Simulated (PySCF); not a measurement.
C5H12GaN (Ga(NCMe)Me3)

Input

```
{"job": {"kind": "uv", "xc": "wB97X-D", "basis": "def2-SVPD", "ip": false, "nstates": 15}, "charge": 0, "multiplicity": 1}
Ga     0.005584     0.006781    -1.163800
N      0.027809    -0.012261     1.042393
C      0.012868    -0.020351     2.194644
C     -0.008140    -0.030712     3.642573
H      0.472204     0.878439     4.030468
H      0.531568    -0.911165     4.018685
H     -1.047183    -0.067406     3.999745
C      1.974916     0.017262    -1.446934
H      2.201595    -0.025919    -2.525232
H      2.464648    -0.851062    -0.977607
H      2.444589     0.932445    -1.052386
C     -0.992354     1.712242    -1.398224
H     -1.084019     1.952692    -2.470770
H     -0.478291     2.560575    -0.918492
H     -2.014001     1.653185    -0.989737
C     -0.990763    -1.695458    -1.424869
H     -1.983070    -1.663873    -0.946709
H     -0.445141    -2.566637    -1.028593
H     -1.155570    -1.875317    -2.500555
```

Launched as:

```sh
OMP_NUM_THREADS=1 python probes_run.py task.json out
```

Geometry: PBE0-D3(BJ)/def2-SVP.

These are results of wB97X-D/def2-SVPD, SCF density, gas phase (PySCF), not measurements.

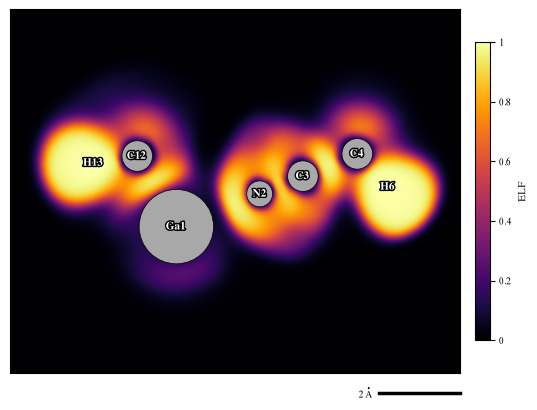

Figure 1. ELF on the plane of atoms C3, C4 and H6. Grey discs cover the atomic cores.

Question: Read the bonding off the picture.

Answer:
- The section cuts through Ga, N, C and H sites.
- C–N (1.15 Å): the ELF peaks at about 0.85 between the atoms: a short, multiple covalent bond.
- C–C (1.45 Å): the ELF peaks at about 0.95 between the atoms (localised, covalent bonding).
- C–Ga (1.99 Å): the ELF peaks at about 0.95 in the valence shell of C, 0.7 Å from its nucleus, and is about 0.60 at the midpoint.
- Ga–N (2.21 Å): the ELF peaks at about 0.95 in the valence shell of N, 0.7 Å from its nucleus, and is about 0.15 at the midpoint.
- C–H (1.10 Å): the ELF climbs to about 1 towards the hydrogen, as it does in any bond to H: a covalent bond by its length.

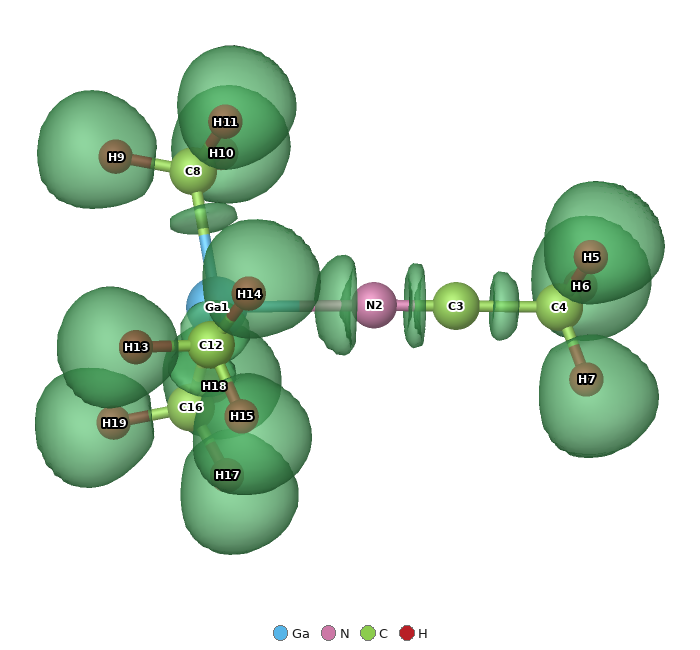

Figure 2. Isosurface of the electron localisation function at 0.85 (green), seen across its widest extent. Core shells and regions of very low density are left out.

Question: Describe the localisation domains.

Answer: At this value the surface marks out one region between bonded C–C atoms (shared pairs), one region between bonded C–N atoms (shared pairs), twelve regions around hydrogen nuclei, three lobes of the valence shell of C pointing towards Ga (polar bonds) and one lobe of the valence shell of N pointing towards Ga.

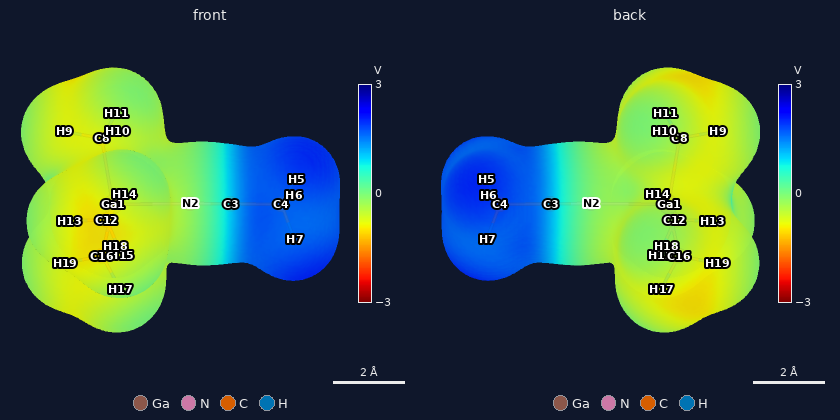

Figure 3. The molecular electrostatic potential painted on the density surface at 0.002 e/bohr³, seen from the front and from behind; the colour scale runs from red (negative) to blue (positive).

Question: Where is the surface potential most negative and most positive?

Answer: The most negative region (about −1.0 V, or −23 kcal/mol for a unit charge) lies over C8, C12 and C16, the most positive (about +2.0 V, or +46 kcal/mol for a unit charge) over H5, H6 and H7.

Question: How polar is the molecule by this calculation?

Answer: Its dipole moment is 7.23 D.

Cost: the TDDFT wB97X-D/def2-SVPD run behind this (19 atoms in its input) needed 1.7 min on one thread of Arm Neoverse V2, with a peak memory of 1.4 GiB. The host was shared, so the time is rough.
